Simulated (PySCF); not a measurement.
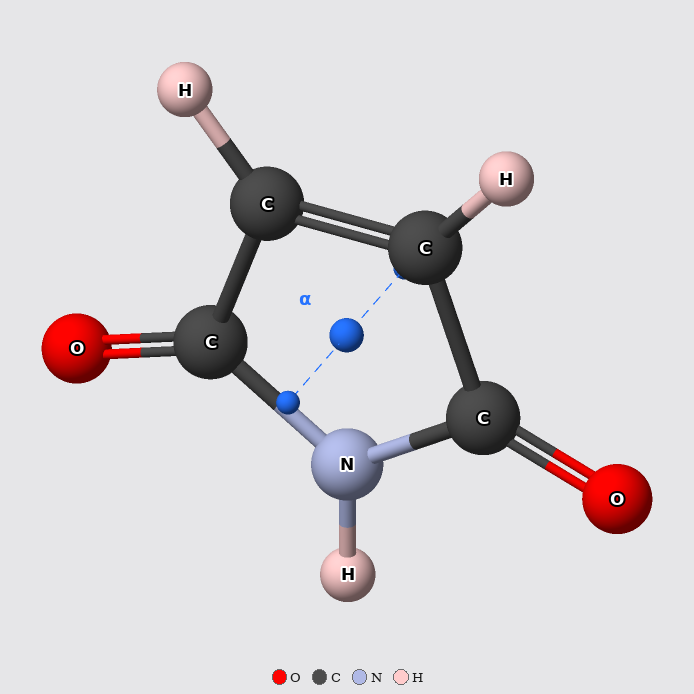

The small points mark where nucleus-independent chemical shifts (NICS) were computed: at the centre of each lettered ring and 1 Å above and below it. Computed geometry: PBE0-D3(BJ)/def2-SVP optimisation. No frequency run is at hand to confirm it as a minimum. Method: GIAO PBE0/IGLO-III NMR shielding, non-relativistic, gas phase (PySCF 2.14.0).

Give NICS(0), NICS(1) and the out-of-plane component NICS(1)zz for each ring (means of the two sides).

| ring | members | NICS(0) | NICS(1) | NICS(1)zz |
| --- | --- | --- | --- | --- |
| α | C4N | 1.7 | −1.0 | −0.6 |

Values in ppm.

What do the values say about the ring currents?

Answer. Ring α: weak, as in a non-aromatic ring. NICS is one index among several.

The PBE0/IGLO-III NMR shielding run behind this (10 atoms in its input) needed 60 s of wall time on one thread (processor not recorded).
